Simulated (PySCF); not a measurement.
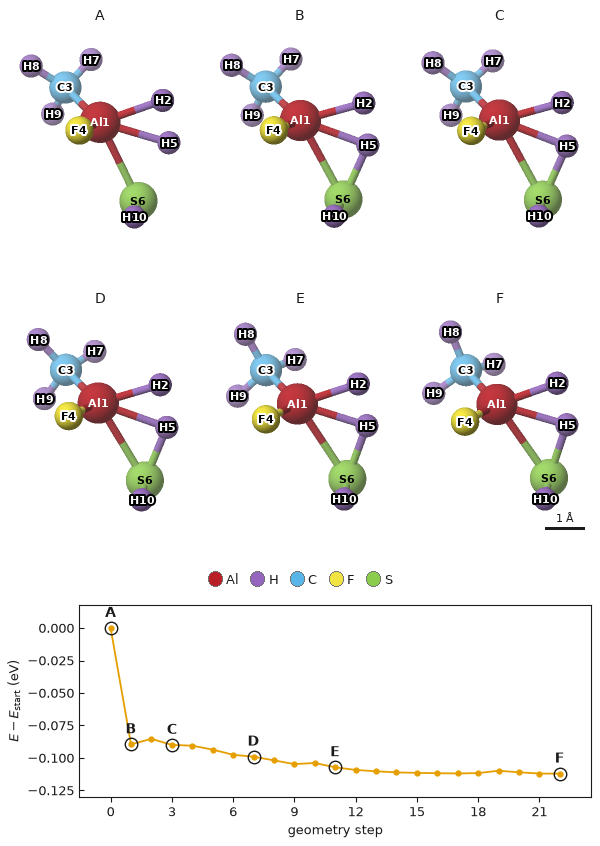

Frames of a relaxation of CH6AlFS (coarse preliminary run), marked on the history of the run. The picture is a ball-and-stick view, seen from a free direction.

The reaction that was planned forms Al1–S6, H2–H5 and breaks Al1–H2, H5–S6 (atoms numbered from 1 in input order).

These are results of RKS PBE0-D4/def2-SVP, partitioned rational-function steps on a Bofill-updated Hessian (PySCF 2.14.0), not measurements. 

### Describe the path.

The energy falls by 0.112 eV in 22 geometry steps. The atom that moves furthest after the best rigid fit is H8 (0.67 Å). Largest moves by element: H 0.67 Å, F 0.45 Å, S 0.32 Å, Al 0.09 Å, C 0.03 Å. Among the contacts that change: H5–S6 1.796 → 1.589 Å, Al1–S6 2.328 → 2.414 Å, Al1–H2 1.749 → 1.703 Å, Al1–C3 1.970 → 1.935 Å. Bond angles that change, for instance: H2–Al1–F4 99.0° → 108.7°, F4–Al1–H5 104.6° → 113.3°, H5–Al1–S6 49.3° → 41.1°. Among other motions, groups turn about Al1–C3 by about 45°. From step 0 to 1: F4 moves most (0.15 Å), energy −0.090 eV. From step 1 to 3: H10 moves most (0.12 Å), energy 0.000 eV. From step 3 to 7: H7 moves most (0.23 Å), energy −0.009 eV. From step 7 to 11: H atoms move most (0.23 Å), energy −0.008 eV. From step 11 to 22: H atoms move most (0.14 Å), energy −0.005 eV.

```tsv
step	E − E(0), eV
0	0.0000
1	-0.0895
2	-0.0853
3	-0.0900
4	-0.0905
5	-0.0936
6	-0.0975
7	-0.0990
8	-0.1018
9	-0.1047
10	-0.1038
11	-0.1072
12	-0.1092
13	-0.1102
14	-0.1111
15	-0.1115
16	-0.1117
17	-0.1119
18	-0.1116
19	-0.1098
20	-0.1110
21	-0.1120
22	-0.1121
```

Cost: the PySCF run behind this (10 atoms in its input) took 5.7 min on 4 threads of Intel Xeon at 2.5 GHz. The host was shared with other jobs, which can slow a run.
